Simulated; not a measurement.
# SiGeH2: the cost of one run

Method: DFT PBE+D3(BJ), scalar-relativistic, plane waves, PAW.

6 further runs of the same task are left out: 6 set aside as unsound or not needed.

**1. Starting point**

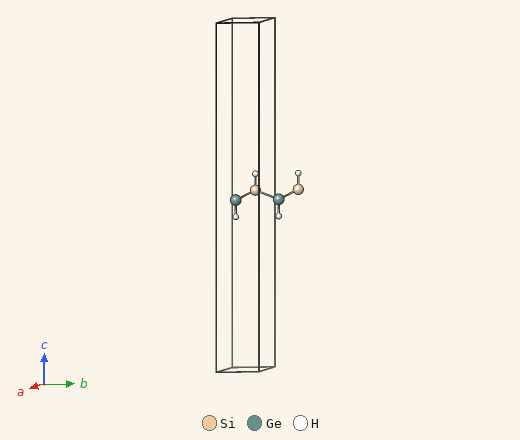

Start, viewed slightly off an axis; silicon light orange, germanium teal, hydrogen white. 1×2×1 cells are drawn.

As a file:

```
CELL_PARAMETERS angstrom
3.94848 0.00000 0.00000
-1.97424 3.41948 0.00000
0.00000 0.00000 32.00000
ATOMIC_POSITIONS crystal
Si 0.33333 0.66667 0.51110
Ge 0.66667 0.33333 0.48825
H 0.33333 0.66667 0.55798
H 0.66667 0.33333 0.43986
```

This sheet was relaxed beforehand with the same method; its gap on the mesh is 1.89 eV.

**2. The grid**

Atoms count from 1 in the order of the input.

The upper layer of a bilayer is slid over the lower one; relaxed at each slide: the heights of all atoms; the origin of the map has H8 above H3.

- slide of the upper layer along the first cell vector, from H8 above H3: 6 values from 0.000 to 0.833, periodic
- slide of the upper layer along the second cell vector, from H8 above H3: 6 values from 0.000 to 0.833, periodic

Relaxed at each point: the heights of all atoms. Points are written as (first, second).

The two vectors of the plane (Å): (3.949, 0.000, 0.000); (-1.974, 3.420, 0.000).

**3. Point (0/6, 0/6) of the map's two axes**

The input, input.yaml:

```yaml
crystal:
  lattice:
    - [3.9484796461, 0.0, 0.0]
    - [-1.9742398231, 3.4194836799, 0.0]
    - [0.0, 0.0, 25.0598163045]
  atoms:
    - { symbol: Si, position: [0.3333333333, 0.6666666667, 0.27053942] }
    - { symbol: Ge, position: [0.6666666667, 0.3333333333, 0.2413553677] }
    - { symbol: H, position: [0.3333333333, 0.6666666667, 0.33040578] }
    - { symbol: H, position: [0.6666666667, 0.3333333333, 0.1795703506] }
    - { symbol: Si, position: [0.0, 1.0, 0.5251266075] }
    - { symbol: Ge, position: [0.3333333333, 0.6666666667, 0.4959425552] }
    - { symbol: H, position: [0.0, 1.0, 0.5849929675] }
    - { symbol: H, position: [0.3333333333, 0.6666666667, 0.4341575381] }
basis:
  ecutwfc: 420
kpoints:
  mp_grid: { grid: [9, 9, 1] }
hamiltonian:
  xc: pbe
  dispersion: d3bj
scf:
  occupations: { method: gaussian, width: 0.05 }
output:
  forces: true
  eigenvalues: true
relax:
  adjacent_minimum: "off"
  f_tol: 0.003
  max_steps: 20
  constraints: [{ site: 3 }, { sites: [0, 1, 2, 4, 5, 6, 7], fix: xy }]
efield:
  axis: 3
  dipole_correction: true
  ramp_width: 0.04
```

Started as:

```console
dft run input.yaml --threads 1 --pin off --max-ram 3072MiB --backend cpu --events-out ev --progress --plain --runs-dir out
```

**Question.** How long does this run take on 1 thread of AMD EPYC 9R45 (Zen 5), shared host, and how much memory does it need?

About 29 s, with a peak of 0.56 GiB.
